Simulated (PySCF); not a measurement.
## Geometry relaxation of C$_{4}$H$_{7}$NSi

C$_{4}$H$_{7}$NSi, computed with PBE0-D3(BJ)/def2-SVP geometry optimisation, gas phase (PySCF 2.14.0).

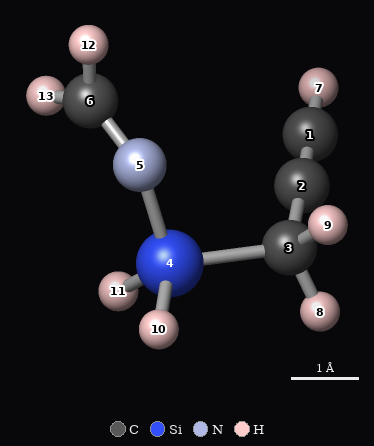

Figure 1. The structure as given in the input (ball-and-stick view, seen at a tilt; atoms are numbered from 1 in the order of the input). Bond lengths as drawn: C–C 1.20 to 1.44 Å, C–H 1.05 to 1.11 Å, C–N 1.24 Å, C–Si 1.86 Å, H–Si 1.47 to 1.49 Å and N–Si 1.73 Å.

**Input file**
```
{"job": {"xc": "PBE0", "basis": "def2-SVP", "d3": "d3bj", "grid": 1, "shake": 0.01, "kind": "geom"}, "charge": 0, "multiplicity": 1}
C      2.368060     0.143930    -1.217870
C      1.785020     0.042190    -0.171220
C      1.066590    -0.115980     1.067770
Si    -0.656900    -0.771390     0.807900
N     -1.520180     0.561980     0.114030
C     -2.031320     0.828590    -0.986350
H      2.866760     0.284040    -2.130920
H      1.654050    -0.802280     1.707520
H      1.044800     0.854260     1.608500
H     -1.365720    -0.950030     2.107790
H     -0.637600    -2.034980     0.065400
H     -2.458960     1.805980    -1.148460
H     -2.108770     0.136810    -1.834410
```

The first line tells a small driver script what to run in PySCF; the rest is the geometry in Å.

Run on 1 CPU thread, shared host.

Command:
```bash
OMP_NUM_THREADS=1 python <driver script> task.json out
```

**The program's output**
```
step   0  E = -500.17733596  max force = 0.017717
step   1  E = -500.18183232  max force = 0.005788
step   2  E = -500.18230207  max force = 0.006854
step   3  E = -500.18244354  max force = 0.004050
step   4  E = -500.18268574  max force = 0.001720
step   5  E = -500.18275828  max force = 0.000749
step   6  E = -500.18277117  max force = 0.000414
optimisation converged
```

**Trajectory as extended XYZ (Å, eV, eV/Å), 7 frames, from step=0 to step=6**
```
13
Properties=species:S:1:pos:R:3:forces:R:3 step=0 energy=-13610.51857
C     2.3681    0.1439   -1.2179   -0.0537   0.0852  -0.0624
C     1.7850    0.0422   -0.1712   -0.3590  -0.0649   0.4845
C     1.0666   -0.1160    1.0678    0.8754   0.1733   0.5446
Si   -0.6569   -0.7714    0.8079   -0.7687   0.5428   0.4912
N    -1.5202    0.5620    0.1140    0.5776  -0.0365   0.9111
C    -2.0313    0.8286   -0.9863   -0.1867  -0.3280  -0.5110
H     2.8668    0.2840   -2.1309    0.5210   0.0705  -0.8964
H     1.6541   -0.8023    1.7075   -0.1993  -0.0325   0.0733
H     1.0448    0.8543    1.6085   -0.2279  -0.2425  -0.1005
H    -1.3657   -0.9500    2.1078    0.1552  -0.2165   0.0951
H    -0.6376   -2.0350    0.0654    0.0857  -0.5167  -0.3624
H    -2.4590    1.8060   -1.1485   -0.4368   0.9004  -0.2799
H    -2.1088    0.1368   -1.8344    0.0171  -0.3347  -0.3871
13
Properties=species:S:1:pos:R:3:forces:R:3 step=1 energy=-13610.64092
C     2.3986    0.1540   -1.2380    0.1074   0.0688  -0.2774
C     1.8357    0.0172   -0.1753   -0.0266   0.0242   0.1488
C     1.1297   -0.1689    1.0743   -0.1634   0.1149  -0.0661
Si   -0.6839   -0.6533    0.7917    0.2527  -0.2977  -0.1148
N    -1.4877    0.7388    0.1271   -0.0672   0.1235   0.1409
C    -2.0102    0.9627   -0.9961    0.0091   0.0628   0.0295
H     2.9073    0.2897   -2.1765   -0.0433  -0.0258   0.0817
H     1.6105   -0.9565    1.6715    0.0288  -0.1188   0.1035
H     1.1389    0.7523    1.6816    0.0317   0.0100  -0.0211
H    -1.2773   -0.9930    2.1152   -0.1213   0.1113   0.0057
H    -0.7048   -1.8867   -0.0692   -0.0569   0.0763  -0.0201
H    -2.4460    1.9602   -1.2136    0.0329  -0.0970  -0.0273
H    -2.0790    0.2292   -1.8275    0.0161  -0.0527   0.0167
13
Properties=species:S:1:pos:R:3:forces:R:3 step=2 energy=-13610.65370
C     2.3813    0.1788   -1.2462   -0.0419   0.0211   0.0142
C     1.8307    0.0259   -0.1770    0.0358  -0.0165  -0.0016
C     1.1314   -0.1781    1.0757   -0.0403  -0.0086   0.0009
Si   -0.6821   -0.6549    0.7955    0.0875  -0.1683  -0.0075
N    -1.4719    0.7522    0.1480   -0.0868   0.3524   0.1178
C    -1.9844    0.9561   -0.9828    0.0349  -0.2648  -0.1805
H     2.8775    0.3244   -2.1871    0.0071  -0.0054  -0.0036
H     1.6100   -0.9769    1.6686    0.0136   0.0081  -0.0080
H     1.1491    0.7390    1.6889   -0.0033  -0.0064   0.0046
H    -1.3123   -0.9725    2.1093   -0.0128   0.0382   0.0022
H    -0.7380   -1.8706   -0.0838   -0.0101   0.0275  -0.0222
H    -2.4160    1.9367   -1.2625    0.0317   0.0279   0.1266
H    -2.0436    0.1855   -1.7816   -0.0155  -0.0053  -0.0430
13
Properties=species:S:1:pos:R:3:forces:R:3 step=3 energy=-13610.65755
C     2.3542    0.2047   -1.2531   -0.1286  -0.0234   0.2083
C     1.8214    0.0342   -0.1761    0.0624  -0.0403  -0.1051
C     1.1314   -0.1866    1.0802    0.0787  -0.1005   0.0605
Si   -0.6815   -0.6534    0.8014   -0.0679  -0.0459   0.0732
N    -1.4562    0.7672    0.1581    0.0466   0.0749   0.0788
C    -1.9491    0.9262   -0.9882   -0.0615   0.0692  -0.0738
H     2.8347    0.3608   -2.1986    0.0418   0.0125  -0.0634
H     1.6112   -0.9935    1.6677    0.0011   0.1005  -0.0871
H     1.1559    0.7266    1.6986   -0.0277  -0.0143   0.0285
H    -1.3469   -0.9415    2.1060    0.0780  -0.0432   0.0094
H    -0.7702   -1.8515   -0.0948    0.0305  -0.0313  -0.0118
H    -2.3658    1.9121   -1.2618   -0.0701   0.0091  -0.1505
H    -2.0072    0.1405   -1.7744    0.0166   0.0327   0.0331
13
Properties=species:S:1:pos:R:3:forces:R:3 step=4 energy=-13610.66414
C     2.3416    0.2086   -1.2512   -0.0389  -0.0002   0.0397
C     1.8160    0.0318   -0.1730    0.0199  -0.0171  -0.0229
C     1.1318   -0.1935    1.0846    0.0348  -0.0347   0.0337
Si   -0.6848   -0.6466    0.8061   -0.0404  -0.0050   0.0090
N    -1.4563    0.7815    0.1606   -0.0101   0.0884   0.0392
C    -1.9434    0.9306   -0.9916   -0.0052  -0.0639  -0.0500
H     2.8183    0.3705   -2.1992    0.0148   0.0020  -0.0129
H     1.6145   -1.0032    1.6609    0.0020   0.0313  -0.0306
H     1.1601    0.7142    1.7110   -0.0083  -0.0044   0.0164
H    -1.3361   -0.9438    2.1149    0.0338  -0.0201   0.0017
H    -0.7729   -1.8416   -0.0958    0.0058  -0.0098  -0.0045
H    -2.3754    1.9026   -1.2945   -0.0089   0.0159  -0.0235
H    -1.9817    0.1345   -1.7677    0.0006   0.0176   0.0048
13
Properties=species:S:1:pos:R:3:forces:R:3 step=5 energy=-13610.66612
C     2.3234    0.2213   -1.2507   -0.0015   0.0036  -0.0181
C     1.8085    0.0333   -0.1697    0.0012   0.0016   0.0085
C     1.1319   -0.2018    1.0900    0.0087   0.0087   0.0057
Si   -0.6900   -0.6367    0.8121   -0.0194   0.0213  -0.0082
N    -1.4547    0.7997    0.1643   -0.0157   0.0214   0.0096
C    -1.9306    0.9237   -0.9971    0.0329  -0.0385  -0.0247
H     2.7940    0.3919   -2.2009    0.0029  -0.0014   0.0062
H     1.6157   -1.0189    1.6522   -0.0028  -0.0079  -0.0020
H     1.1679    0.6979    1.7277    0.0032  -0.0022   0.0047
H    -1.3327   -0.9392    2.1232    0.0065  -0.0093   0.0023
H    -0.7867   -1.8250   -0.0985   -0.0048  -0.0021   0.0021
H    -2.3604    1.8873   -1.3303   -0.0029   0.0044   0.0165
H    -1.9547    0.1123   -1.7570   -0.0083   0.0004  -0.0024
13
Properties=species:S:1:pos:R:3:forces:R:3 step=6 energy=-13610.66647
C     2.3147    0.2293   -1.2503    0.0023   0.0006  -0.0131
C     1.8047    0.0353   -0.1679   -0.0016   0.0053   0.0094
C     1.1317   -0.2056    1.0926   -0.0002   0.0135  -0.0046
Si   -0.6936   -0.6300    0.8157    0.0043   0.0213  -0.0066
N    -1.4534    0.8092    0.1646   -0.0049  -0.0134  -0.0058
C    -1.9195    0.9185   -1.0027   -0.0181  -0.0136   0.0094
H     2.7833    0.4043   -2.2006    0.0007  -0.0007   0.0053
H     1.6132   -1.0293    1.6467   -0.0034  -0.0113   0.0013
H     1.1743    0.6890    1.7373    0.0046  -0.0027   0.0016
H    -1.3331   -0.9345    2.1279   -0.0022  -0.0004  -0.0004
H    -0.7971   -1.8151   -0.0984   -0.0048  -0.0023   0.0046
H    -2.3547    1.8760   -1.3468    0.0156   0.0039   0.0045
H    -1.9387    0.0984   -1.7532    0.0077  -0.0002  -0.0059
```

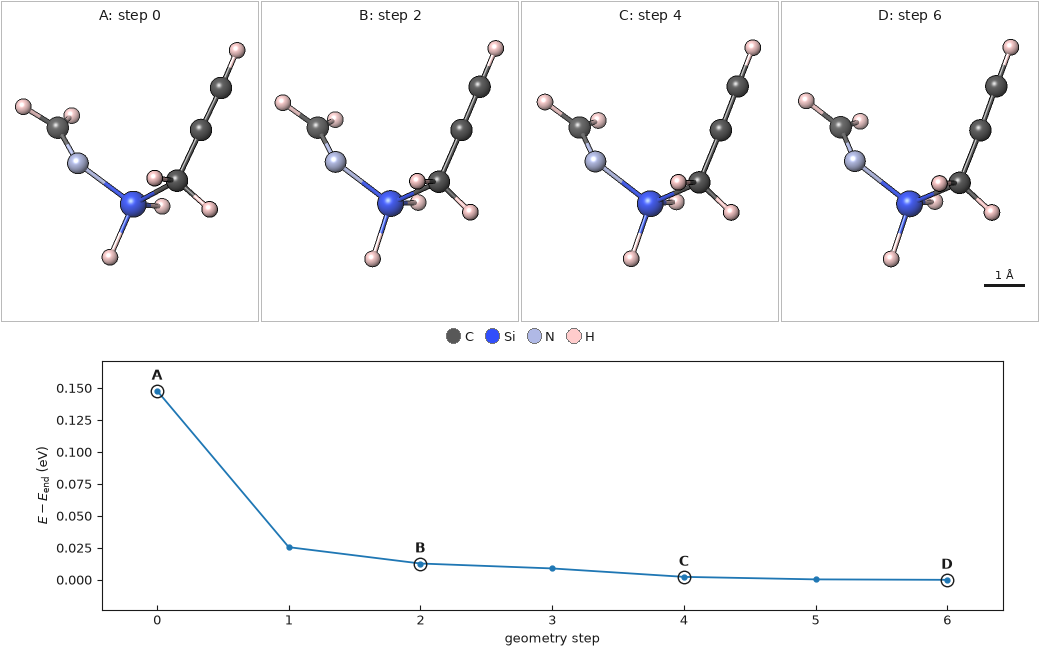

Figure 2. Frames of the relaxation (ball-and-stick view, seen at a tilt) above the curves, on which the letters mark them (steps are counted from 0).

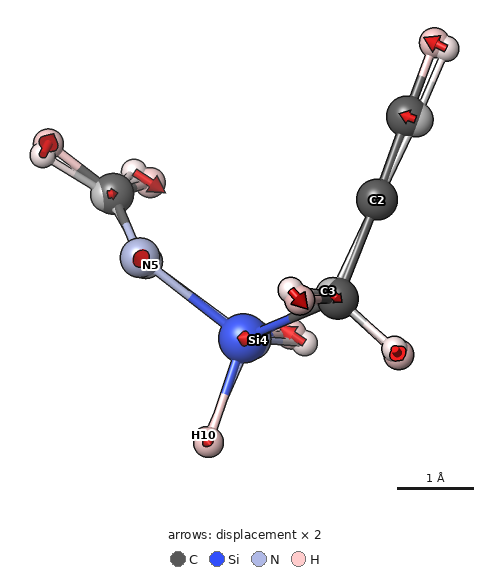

Figure 3. Start (faint) and end (solid) with the displacements as red arrows, magnified 2 times (ball-and-stick view, seen at a tilt). The two geometries are laid on each other by the best rigid fit. The atom that moves furthest after the best rigid fit is H13 (0.26 Å). Largest moves by element: H 0.26 Å, N 0.17 Å, C 0.13 Å, Si 0.12 Å. Distances before and after: Si4–H11 1.466 → 1.500 Å, C3–Si4 1.862 → 1.894 Å, C6–H12 1.079 → 1.107 Å, C1–H7 1.050 → 1.074 Å. Among the angles that change: Si4–N5–C6 136.4° → 125.1°, N5–Si4–H10 101.8° → 108.0°, N5–Si4–H11 117.8° → 113.1°. Over 6 geometry steps the energy falls by 0.148 eV. Largest force component: 0.91 eV/Å at the start, 0.021 eV/Å at the end. (Atoms are counted from 1 in the order of the input.)

**Results in brief**

| quantity | value |
| --- | --- |
| outcome | converged |
| total energy | −500.182771 hartree |
| dipole moment | 0.93 D |
| point group | C1 |
| wall time | 39 s |
| peak memory | 0.49 GiB |

Hardware used: one thread of Arm Neoverse V1. The machine was shared with other jobs.
